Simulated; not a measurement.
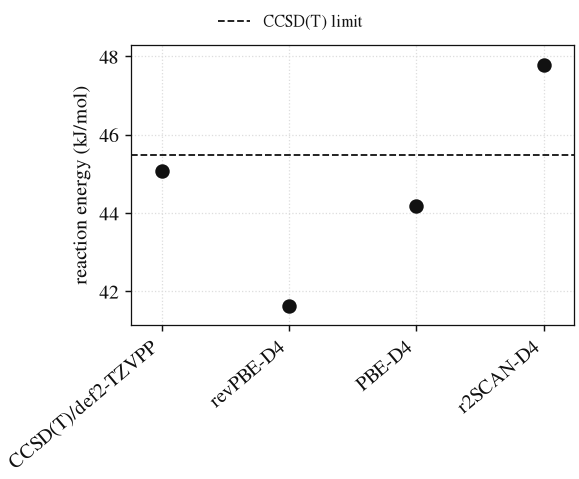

Electronic reaction energy of C₂H₆OSi (CO[Si]C) [singlet] + CH₄SZn (S[CH2][ZnH]) → CH₄OSi (CO[SiH]) [singlet] + C₂H₆SZn (CS[CH2][ZnH]) (SMILES in brackets) at several levels (functionals in def2-TZVPP unless a basis is named), isolated molecules at PBE0-D4 triple-zeta geometries, minima by their frequencies, no zero-point or thermal terms. The line is frozen-core CCSD(T) at the basis limit (MP2 extrapolated from triple and quadruple zeta, plus CCSD(T) less MP2 in a smaller set). Choice of cores on heavy atoms: Zn/Cu 3s3p. The distance of CCSD(T)/def2-TZVPP to the limit includes basis error.

### Which level comes closest to the line (CCSD(T) limit), and which misses most?

Closest CCSD(T)/def2-TZVPP (45.1 kJ/mol), against 45.5 kJ/mol; farthest revPBE-D4 (41.6 kJ/mol).

### Give the values.

| level | kJ/mol | less CCSD(T) limit |
| --- | --- | --- |
| CCSD(T)/def2-TZVPP | 45.1 | −0.4 |
| revPBE-D4 | 41.6 | −3.8 |
| PBE-D4 | 44.2 | −1.3 |
| r2SCAN-D4 | 47.8 | 2.3 |
| CCSD(T) limit | 45.5 | 0.0 |

Caveats: no scalar relativity up to krypton; one conformer of each flexible molecule.
